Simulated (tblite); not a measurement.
## C7H11NSi: geometry relaxation (part 1 of 4)

C7H11NSi, computed with GFN2-xTB geometry optimisation, gas phase (tblite 0.8.0).

It belongs to a series of runs on one base structure; here: H on C replaced by allyl.

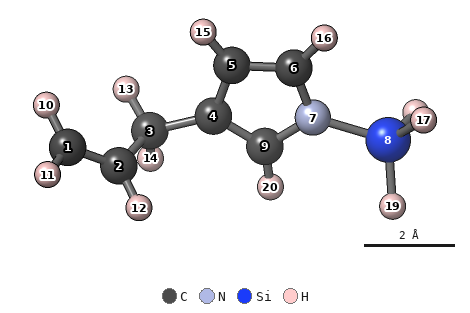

**Figure 1.** The input geometry (ball-and-stick view, seen at a tilt; atoms are numbered from 1 in the order of the input). Bond lengths as drawn: C–C 1.36 to 1.50 Å, C–H 1.08 to 1.10 Å, C–N 1.37 Å, H–Si 1.49 to 1.50 Å and N–Si 1.76 Å.

**The input**
```
{"job": {"kind": "relax", "xc": "GFN2-xTB", "basis": "xTB"}, "charge": 0, "multiplicity": 1}
C      3.703800     0.470800     0.246500
C      2.546000     0.448900    -0.458800
C      1.667600    -0.762400    -0.568000
C      0.281700    -0.472300    -0.063000
C     -0.143300    -0.539800     1.313300
C     -1.487300    -0.214200     1.345000
N     -1.880200     0.041500     0.061200
Si    -3.508700     0.501900    -0.406200
C     -0.826000    -0.122400    -0.796500
H      4.053400    -0.396600     0.791800
H      4.289100     1.377500     0.292800
H      2.225300     1.339300    -0.970600
H      2.075100    -1.615500    -0.023300
H      1.608800    -1.049500    -1.630500
H      0.468800    -0.778100     2.164500
H     -2.162100    -0.143400     2.203000
H     -4.196200     1.222200     0.702000
H     -4.311700    -0.720100    -0.746300
H     -3.478900     1.386600    -1.600400
H     -0.930400     0.036300    -1.859400
```

The first line tells a small driver script what to run in tblite; the rest is the geometry in Å.

Run as:
```bash
OMP_NUM_THREADS=1 python <driver script> task.json out
```

**Log**
```
step      E/eV     max force
  0    -686.72963    2.277
  1    -686.80399    1.906
  2    -686.85400    0.451
  3    -686.87351    0.302
  4    -686.88075    0.274
  5    -686.88369    0.135
  6    -686.88644    0.144
  7    -686.88943    0.172
  8    -686.89268    0.162
  9    -686.89497    0.102
 10    -686.89622    0.073
 11    -686.89703    0.070
 12    -686.89780    0.092
 13    -686.89858    0.071
 14    -686.89913    0.047
 15    -686.89946    0.037
 16    -686.89966    0.033
 17    -686.89982    0.027
 18    -686.89996    0.034
 19    -686.90011    0.026
 20    -686.90028    0.034
 21    -686.90048    0.041
 22    -686.90074    0.055
 23    -686.90100    0.062
 24    -686.90121    0.046
 25    -686.90137    0.024
 26    -686.90149    0.027
 27    -686.90160    0.037
 28    -686.90171    0.034
 29    -686.90180    0.024
 30    -686.90191    0.026
 31    -686.90200    0.022
 32    -686.90209    0.024
 33    -686.90217    0.020
 34    -686.90224    0.019
 35    -686.90231    0.019
 36    -686.90237    0.014
 37    -686.90241    0.014
 38    -686.90244    0.012
 39    -686.90247    0.010
 40    -686.90250    0.009
```

**Trajectory as extended XYZ (Å, eV, eV/Å), 41 frames, from step=0 to step=40**
```
20
Properties=species:S:1:pos:R:3:forces:R:3 step=0 energy=-686.72963
C     3.7038    0.4708    0.2465   -1.6890   0.0680  -0.9450
C     2.5460    0.4489   -0.4588    1.8350  -0.3730   1.2960
C     1.6676   -0.7624   -0.5680   -0.2570   0.0760  -0.3200
C     0.2817   -0.4723   -0.0630   -0.4060  -0.1200   0.5150
C    -0.1433   -0.5398    1.3133   -0.6500   0.3000  -0.5520
C    -1.4873   -0.2142    1.3450    1.2490  -0.2610   0.1260
N    -1.8802    0.0415    0.0612   -1.2020   0.3980  -0.2290
Si   -3.5087    0.5019   -0.4062   -0.6900  -0.0270  -0.2050
C    -0.8260   -0.1224   -0.7965    0.5720  -0.0960   0.5470
H     4.0534   -0.3966    0.7918   -0.0340   0.2130  -0.1470
H     4.2891    1.3775    0.2928    0.0210  -0.2040   0.0610
H     2.2253    1.3393   -0.9706   -0.1410   0.0370  -0.0980
H     2.0751   -1.6155   -0.0233    0.1460   0.1380   0.0910
H     1.6088   -1.0495   -1.6305   -0.0680   0.0810   0.1720
H     0.4688   -0.7781    2.1645    0.0000  -0.0070  -0.1540
H    -2.1621   -0.1434    2.2030    0.3710  -0.0280  -0.7070
H    -4.1962    1.2222    0.7020    0.4050  -0.2660  -0.2570
H    -4.3117   -0.7201   -0.7463    0.3860   0.3840   0.1500
H    -3.4789    1.3866   -1.6004    0.1890  -0.2720   0.3500
H    -0.9304    0.0363   -1.8594   -0.0390  -0.0420   0.3060
20
Properties=species:S:1:pos:R:3:forces:R:3 step=1 energy=-686.80399
C     3.6796    0.4717    0.2330    1.5470   0.0500   1.0510
C     2.5722    0.4436   -0.4403   -1.6390  -0.0080  -0.9730
C     1.6640   -0.7613   -0.5726   -0.0370   0.1220   0.1810
C     0.2759   -0.4740   -0.0556    0.2120  -0.1160  -0.0210
C    -0.1525   -0.5355    1.3054    0.5160  -0.1010   0.2890
C    -1.4694   -0.2180    1.3468   -0.3960   0.1880  -0.2460
N    -1.8973    0.0471    0.0579   -0.0870   0.0750   0.0990
Si   -3.5185    0.5015   -0.4091   -0.5510   0.0130  -0.1610
C    -0.8178   -0.1237   -0.7887   -0.3220   0.1500   0.1640
H     4.0529   -0.3935    0.7897   -0.1550   0.3820  -0.2820
H     4.2893    1.3746    0.2936   -0.1730  -0.3770   0.0060
H     2.2233    1.3398   -0.9720    0.1000  -0.4200   0.2100
H     2.0771   -1.6135   -0.0220    0.0520   0.1590   0.0120
H     1.6078   -1.0483   -1.6281   -0.0690   0.1030   0.0350
H     0.4688   -0.7782    2.1623   -0.1780   0.0620  -0.3770
H    -2.1568   -0.1438    2.1929    0.4090  -0.0480  -0.5750
H    -4.1904    1.2184    0.6983    0.3110  -0.1930  -0.1570
H    -4.3062   -0.7146   -0.7441    0.2530   0.2280   0.0970
H    -3.4762    1.3827   -1.5954    0.1660  -0.1930   0.2400
H    -0.9309    0.0357   -1.8550    0.0430  -0.0730   0.4080
20
Properties=species:S:1:pos:R:3:forces:R:3 step=2 energy=-686.85400
C     3.6900    0.4724    0.2406   -0.1150   0.0040   0.0180
C     2.5614    0.4424   -0.4460   -0.0740  -0.0180   0.0100
C     1.6628   -0.7599   -0.5717   -0.0630  -0.0010   0.1260
C     0.2768   -0.4756   -0.0543    0.0540  -0.0630  -0.0280
C    -0.1494   -0.5356    1.3066    0.2040  -0.0150   0.0830
C    -1.4696   -0.2169    1.3447   -0.1780   0.1420  -0.3390
N    -1.9019    0.0491    0.0582    0.0470   0.0410   0.0910
Si   -3.5262    0.5016   -0.4114   -0.3270   0.0050  -0.0990
C    -0.8193   -0.1225   -0.7854   -0.2970   0.1260   0.1790
H     4.0512   -0.3891    0.7864   -0.0220   0.1200  -0.0930
H     4.2877    1.3702    0.2939    0.0030  -0.1210   0.0280
H     2.2239    1.3357   -0.9702    0.0050  -0.2240   0.0860
H     2.0781   -1.6115   -0.0216    0.0530   0.1600   0.0110
H     1.6069   -1.0470   -1.6272   -0.0850   0.0800   0.0200
H     0.4670   -0.7776    2.1581   -0.0570   0.0150  -0.1940
H    -2.1516   -0.1444    2.1850    0.2560  -0.0300  -0.3700
H    -4.1861    1.2156    0.6960    0.2440  -0.1390  -0.0800
H    -4.3025   -0.7112   -0.7427    0.1640   0.1130   0.0610
H    -3.4739    1.3800   -1.5919    0.1530  -0.1350   0.1590
H    -0.9306    0.0348   -1.8500    0.0350  -0.0590   0.3310
20
Properties=species:S:1:pos:R:3:forces:R:3 step=3 energy=-686.87351
C     3.6887    0.4729    0.2421   -0.2750   0.0140  -0.1100
C     2.5592    0.4410   -0.4458    0.0660  -0.0570   0.1260
C     1.6608   -0.7593   -0.5696   -0.0260  -0.0140   0.0210
C     0.2774   -0.4775   -0.0535   -0.1470   0.0160   0.0110
C    -0.1455   -0.5354    1.3077   -0.1880   0.0970  -0.2150
C    -1.4710   -0.2143    1.3378    0.1980   0.0260  -0.1950
N    -1.9045    0.0512    0.0596   -0.0900   0.0870  -0.0490
Si   -3.5360    0.5016   -0.4143    0.0180  -0.0210  -0.0040
C    -0.8245   -0.1199   -0.7800   -0.0430   0.0440   0.1460
H     4.0502   -0.3849    0.7833    0.0250  -0.0250   0.0020
H     4.2872    1.3661    0.2946    0.0480  -0.0140   0.0220
H     2.2239    1.3302   -0.9681   -0.0470  -0.0890   0.0110
H     2.0797   -1.6076   -0.0211    0.0570   0.0970   0.0390
H     1.6049   -1.0449   -1.6263   -0.0790   0.0710   0.0330
H     0.4654   -0.7771    2.1527    0.0780  -0.0390   0.0290
H    -2.1444   -0.1452    2.1742    0.0620  -0.0040  -0.1370
H    -4.1794    1.2116    0.6932    0.1520  -0.0610   0.0300
H    -4.2975   -0.7073   -0.7408    0.0500  -0.0460   0.0130
H    -3.4700    1.3760   -1.5872    0.1400  -0.0530   0.0440
H    -0.9299    0.0333   -1.8416    0.0020  -0.0280   0.1820
20
Properties=species:S:1:pos:R:3:forces:R:3 step=4 energy=-686.88075
C     3.6859    0.4735    0.2426   -0.2510  -0.0080  -0.1090
C     2.5568    0.4390   -0.4448    0.0950  -0.0360   0.1430
C     1.6593   -0.7589   -0.5683   -0.0700  -0.0200   0.0030
C     0.2750   -0.4782   -0.0526   -0.0420   0.0270  -0.0880
C    -0.1471   -0.5335    1.3041    0.0550  -0.0010  -0.0070
C    -1.4674   -0.2127    1.3313   -0.0860   0.0670  -0.0090
N    -1.9086    0.0542    0.0592   -0.0140   0.0670  -0.0700
Si   -3.5411    0.5013   -0.4160    0.1630  -0.0280   0.0360
C    -0.8273   -0.1178   -0.7744   -0.0210   0.0420  -0.0430
H     4.0499   -0.3827    0.7813    0.0330  -0.0810   0.0380
H     4.2875    1.3631    0.2953    0.0480   0.0350   0.0100
H     2.2232    1.3255   -0.9667   -0.0820  -0.0020  -0.0350
H     2.0816   -1.6039   -0.0201    0.0470   0.0460   0.0530
H     1.6025   -1.0425   -1.6250   -0.0750   0.0530   0.0200
H     0.4658   -0.7775    2.1503    0.0150  -0.0150  -0.0270
H    -2.1393   -0.1457    2.1656    0.0010   0.0050  -0.0350
H    -4.1729    1.2083    0.6922    0.0880  -0.0070   0.1060
H    -4.2938   -0.7058   -0.7395   -0.0210  -0.1410  -0.0170
H    -3.4653    1.3729   -1.5838    0.1290   0.0040  -0.0360
H    -0.9296    0.0321   -1.8338   -0.0120  -0.0070   0.0650
20
Properties=species:S:1:pos:R:3:forces:R:3 step=5 energy=-686.88369
C     3.6825    0.4736    0.2421   -0.0270  -0.0180   0.0230
C     2.5559    0.4379   -0.4432   -0.0570   0.0040   0.0300
C     1.6577   -0.7590   -0.5677   -0.0480  -0.0170  -0.0020
C     0.2737   -0.4781   -0.0538   -0.0250   0.0220  -0.0310
C    -0.1462   -0.5330    1.3032   -0.0670   0.0280  -0.0330
C    -1.4682   -0.2109    1.3290    0.0450   0.0300  -0.0070
N    -1.9100    0.0562    0.0580    0.0530   0.0430  -0.0220
Si   -3.5403    0.5007   -0.4160    0.1020  -0.0310   0.0180
C    -0.8287   -0.1164   -0.7734    0.0080   0.0270  -0.0460
H     4.0502   -0.3831    0.7812    0.0060  -0.0440   0.0140
H     4.2882    1.3626    0.2957    0.0040  -0.0010  -0.0010
H     2.2217    1.3237   -0.9667   -0.0800  -0.0020  -0.0290
H     2.0829   -1.6019   -0.0189    0.0270   0.0280   0.0490
H     1.6005   -1.0408   -1.6243   -0.0640   0.0390   0.0060
H     0.4661   -0.7779    2.1489    0.0210  -0.0170  -0.0130
H    -2.1375   -0.1458    2.1622   -0.0600   0.0150   0.0370
H    -4.1694    1.2071    0.6936    0.0790  -0.0030   0.1090
H    -4.2929   -0.7076   -0.7394   -0.0140  -0.1250  -0.0140
H    -3.4617    1.3719   -1.5832    0.1210   0.0100  -0.0450
H    -0.9296    0.0315   -1.8302   -0.0250   0.0120  -0.0430
20
Properties=species:S:1:pos:R:3:forces:R:3 step=6 energy=-686.88644
C     3.6795    0.4732    0.2423    0.1080  -0.0160   0.0940
C     2.5536    0.4372   -0.4415   -0.1220   0.0320  -0.0350
C     1.6555   -0.7595   -0.5672   -0.0120  -0.0020   0.0050
C     0.2723   -0.4775   -0.0554   -0.0140   0.0100   0.0160
C    -0.1470   -0.5320    1.3018   -0.0070   0.0070  -0.0040
C    -1.4678   -0.2088    1.3267    0.0020   0.0240   0.0690
N    -1.9097    0.0587    0.0568    0.0570   0.0330   0.0120
Si   -3.5377    0.4996   -0.4157   -0.0020  -0.0330  -0.0080
C    -0.8300   -0.1147   -0.7734    0.0610   0.0080  -0.0530
H     4.0505   -0.3843    0.7813   -0.0240  -0.0050  -0.0110
H     4.2888    1.3620    0.2959   -0.0400  -0.0410  -0.0090
H     2.2189    1.3221   -0.9672   -0.0720  -0.0050  -0.0140
H     2.0846   -1.5996   -0.0169    0.0010   0.0140   0.0350
H     1.5975   -1.0386   -1.6237   -0.0500   0.0180  -0.0100
H     0.4667   -0.7785    2.1474   -0.0090  -0.0050  -0.0430
H    -2.1374   -0.1455    2.1602   -0.0570   0.0200   0.0320
H    -4.1647    1.2060    0.6970    0.0840  -0.0170   0.0830
H    -4.2924   -0.7116   -0.7395    0.0190  -0.0680   0.0000
H    -3.4562    1.3713   -1.5836    0.1110  -0.0020  -0.0300
H    -0.9302    0.0313   -1.8282   -0.0350   0.0280  -0.1290
20
Properties=species:S:1:pos:R:3:forces:R:3 step=7 energy=-686.88943
C     3.6767    0.4726    0.2434    0.1400  -0.0150   0.0980
C     2.5501    0.4369   -0.4394   -0.1100   0.0490  -0.0610
C     1.6528   -0.7601   -0.5664    0.0220   0.0200   0.0160
C     0.2701   -0.4767   -0.0569    0.0600  -0.0190   0.0540
C    -0.1476   -0.5309    1.3001   -0.0130   0.0020   0.0380
C    -1.4678   -0.2059    1.3256    0.0190   0.0110   0.0640
N    -1.9084    0.0622    0.0555    0.0610   0.0160   0.0510
Si   -3.5349    0.4977   -0.4156   -0.1010  -0.0240  -0.0340
C    -0.8301   -0.1125   -0.7745    0.0330   0.0110  -0.0740
H     4.0505   -0.3859    0.7813   -0.0480   0.0200  -0.0260
H     4.2888    1.3606    0.2961   -0.0670  -0.0600  -0.0110
H     2.2141    1.3202   -0.9681   -0.0560  -0.0050   0.0070
H     2.0865   -1.5967   -0.0140   -0.0310  -0.0020   0.0130
H     1.5930   -1.0358   -1.6231   -0.0300  -0.0070  -0.0180
H     0.4673   -0.7793    2.1449   -0.0190   0.0010  -0.0520
H    -2.1381   -0.1448    2.1582   -0.0630   0.0280   0.0420
H    -4.1576    1.2043    0.7024    0.0900  -0.0370   0.0400
H    -4.2913   -0.7174   -0.7396    0.0550  -0.0010   0.0150
H    -3.4475    1.3704   -1.5847    0.0910  -0.0250  -0.0010
H    -0.9316    0.0317   -1.8284   -0.0340   0.0360  -0.1620
20
Properties=species:S:1:pos:R:3:forces:R:3 step=8 energy=-686.89268
C     3.6737    0.4715    0.2453    0.0920  -0.0090   0.0500
C     2.5453    0.4374   -0.4368   -0.0450   0.0500  -0.0590
C     1.6498   -0.7605   -0.5651    0.0710   0.0290   0.0110
C     0.2689   -0.4761   -0.0579    0.0130  -0.0110   0.0450
C    -0.1487   -0.5293    1.2987    0.0270  -0.0100   0.0370
C    -1.4674   -0.2019    1.3252   -0.0220   0.0090   0.0610
N    -1.9059    0.0670    0.0549    0.0250   0.0080   0.0410
Si   -3.5332    0.4949   -0.4160   -0.1350  -0.0080  -0.0390
C    -0.8300   -0.1095   -0.7773    0.0580  -0.0100  -0.0120
H     4.0497   -0.3877    0.7810   -0.0650   0.0260  -0.0280
H     4.2877    1.3581    0.2962   -0.0710  -0.0500  -0.0070
H     2.2072    1.3179   -0.9691   -0.0330   0.0040   0.0310
H     2.0882   -1.5931   -0.0101   -0.0590  -0.0200  -0.0150
H     1.5868   -1.0324   -1.6227    0.0000  -0.0310  -0.0080
H     0.4677   -0.7804    2.1408   -0.0130   0.0000  -0.0280
H    -2.1402   -0.1434    2.1566   -0.0450   0.0340   0.0280
H    -4.1470    1.2014    0.7098    0.0860  -0.0560  -0.0060
H    -4.2889   -0.7246   -0.7395    0.0790   0.0550   0.0260
H    -3.4351    1.3688   -1.5858    0.0620  -0.0480   0.0280
H    -0.9339    0.0327   -1.8312   -0.0260   0.0390  -0.1550
20
Properties=species:S:1:pos:R:3:forces:R:3 step=9 energy=-686.89497
C     3.6717    0.4704    0.2469    0.0090   0.0010  -0.0140
C     2.5419    0.4384   -0.4351    0.0220   0.0260  -0.0370
C     1.6487   -0.7603   -0.5641    0.0490   0.0330   0.0020
C     0.2676   -0.4757   -0.0582    0.0620  -0.0200   0.0340
C    -0.1492   -0.5283    1.2980   -0.0090  -0.0020   0.0320
C    -1.4675   -0.1986    1.3258   -0.0070   0.0000   0.0180
N    -1.9038    0.0710    0.0547   -0.0120   0.0020   0.0160
Si   -3.5336    0.4926   -0.4168   -0.0760   0.0060  -0.0240
C    -0.8286   -0.1073   -0.7794   -0.0210   0.0090  -0.0460
H     4.0480   -0.3891    0.7805   -0.0660   0.0090  -0.0180
H     4.2859    1.3555    0.2961   -0.0480  -0.0150   0.0020
H     2.2010    1.3164   -0.9694   -0.0150   0.0230   0.0430
H     2.0885   -1.5907   -0.0074   -0.0650  -0.0370  -0.0300
H     1.5820   -1.0303   -1.6224    0.0250  -0.0430   0.0090
H     0.4680   -0.7813    2.1374    0.0090  -0.0070   0.0100
H    -2.1426   -0.1417    2.1558   -0.0290   0.0380   0.0200
H    -4.1371    1.1982    0.7156    0.0660  -0.0580  -0.0260
H    -4.2857   -0.7295   -0.7389    0.0740   0.0660   0.0240
H    -3.4242    1.3667   -1.5863    0.0340  -0.0550   0.0360
H    -0.9361    0.0342   -1.8360   -0.0030   0.0260  -0.0500
20
Properties=species:S:1:pos:R:3:forces:R:3 step=10 energy=-686.89622
C     3.6707    0.4699    0.2474   -0.0390   0.0050  -0.0450
C     2.5406    0.4394   -0.4349    0.0440   0.0050  -0.0220
C     1.6489   -0.7596   -0.5637    0.0270   0.0110  -0.0070
C     0.2682   -0.4758   -0.0577   -0.0300   0.0170  -0.0200
C    -0.1497   -0.5278    1.2982    0.0080  -0.0050   0.0100
C    -1.4675   -0.1970    1.3266   -0.0290   0.0050  -0.0170
N    -1.9031    0.0731    0.0548   -0.0150  -0.0040  -0.0130
Si   -3.5348    0.4915   -0.4176    0.0050   0.0110  -0.0020
C    -0.8283   -0.1061   -0.7816    0.0050  -0.0080   0.0360
H     4.0459   -0.3897    0.7799   -0.0560  -0.0110  -0.0070
H     4.2841    1.3540    0.2962   -0.0190   0.0190   0.0090
H     2.1975    1.3162   -0.9688   -0.0070   0.0380   0.0410
H     2.0875   -1.5902   -0.0065   -0.0530  -0.0380  -0.0330
H     1.5801   -1.0301   -1.6220    0.0360  -0.0410   0.0170
H     0.4684   -0.7819    2.1360    0.0140  -0.0090   0.0290
H    -2.1445   -0.1400    2.1560   -0.0090   0.0370   0.0040
H    -4.1309    1.1955    0.7182    0.0420  -0.0450  -0.0180
H    -4.2828   -0.7309   -0.7382    0.0490   0.0400   0.0140
H    -3.4180    1.3646   -1.5860    0.0190  -0.0440   0.0230
H    -0.9373    0.0355   -1.8393    0.0070   0.0190   0.0020
20
Properties=species:S:1:pos:R:3:forces:R:3 step=11 energy=-686.89703
C     3.6702    0.4697    0.2471   -0.0460   0.0090  -0.0460
C     2.5406    0.4401   -0.4356    0.0310  -0.0110  -0.0130
C     1.6498   -0.7590   -0.5636   -0.0200  -0.0040  -0.0120
C     0.2679   -0.4755   -0.0577   -0.0040   0.0140  -0.0120
C    -0.1498   -0.5276    1.2987   -0.0140   0.0040  -0.0080
C    -1.4681   -0.1962    1.3269   -0.0070  -0.0010  -0.0190
N    -1.9029    0.0740    0.0547   -0.0160  -0.0060  -0.0210
Si   -3.5357    0.4912   -0.4181    0.0680   0.0080   0.0130
C    -0.8279   -0.1058   -0.7820   -0.0290   0.0060  -0.0020
H     4.0436   -0.3900    0.7794   -0.0450  -0.0220  -0.0010
H     4.2826    1.3536    0.2963   -0.0010   0.0360   0.0140
H     2.1957    1.3169   -0.9676   -0.0040   0.0440   0.0320
H     2.0858   -1.5909   -0.0069   -0.0370  -0.0340  -0.0250
H     1.5800   -1.0309   -1.6215    0.0380  -0.0350   0.0130
H     0.4688   -0.7823    2.1359    0.0110  -0.0080   0.0290
H    -2.1458   -0.1384    2.1563    0.0040   0.0350  -0.0110
H    -4.1271    1.1932    0.7190    0.0210  -0.0260   0.0030
H    -4.2803   -0.7306   -0.7376    0.0230   0.0070   0.0030
H    -3.4148    1.3627   -1.5853    0.0120  -0.0250   0.0000
H    -0.9377    0.0365   -1.8413    0.0160   0.0090   0.0630
20
Properties=species:S:1:pos:R:3:forces:R:3 step=12 energy=-686.89780
C     3.6694    0.4698    0.2462   -0.0280   0.0100  -0.0280
C     2.5407    0.4406   -0.4368    0.0000  -0.0150  -0.0100
C     1.6501   -0.7585   -0.5638   -0.0440  -0.0210  -0.0120
C     0.2680   -0.4751   -0.0578   -0.0250   0.0220  -0.0190
C    -0.1502   -0.5275    1.2989   -0.0070   0.0040  -0.0100
C    -1.4687   -0.1956    1.3269    0.0040  -0.0030  -0.0210
N    -1.9030    0.0745    0.0543    0.0050  -0.0120  -0.0120
Si   -3.5353    0.4911   -0.4183    0.0900   0.0020   0.0190
C    -0.8282   -0.1053   -0.7825   -0.0090   0.0000   0.0230
H     4.0406   -0.3907    0.7789   -0.0330  -0.0210  -0.0030
H     4.2812    1.3538    0.2967    0.0080   0.0370   0.0160
H     2.1941    1.3184   -0.9658   -0.0030   0.0410   0.0210
H     2.0834   -1.5922   -0.0077   -0.0210  -0.0230  -0.0150
H     1.5807   -1.0324   -1.6209    0.0310  -0.0270   0.0000
H     0.4693   -0.7829    2.1363   -0.0070   0.0000   0.0100
H    -2.1468   -0.1363    2.1563    0.0140   0.0310  -0.0210
H    -4.1234    1.1907    0.7197    0.0010  -0.0060   0.0250
H    -4.2776   -0.7300   -0.7369    0.0000  -0.0220  -0.0060
H    -3.4116    1.3605   -1.5847    0.0080  -0.0040  -0.0250
H    -0.9378    0.0377   -1.8419    0.0170   0.0070   0.0670
```

The GFN2-xTB geometry optimisation behind this (20 atoms in its input) took 0.27 s (wall time) on one thread of Arm Neoverse V2, with a peak memory of 0.18 GiB. The host was shared with other jobs.
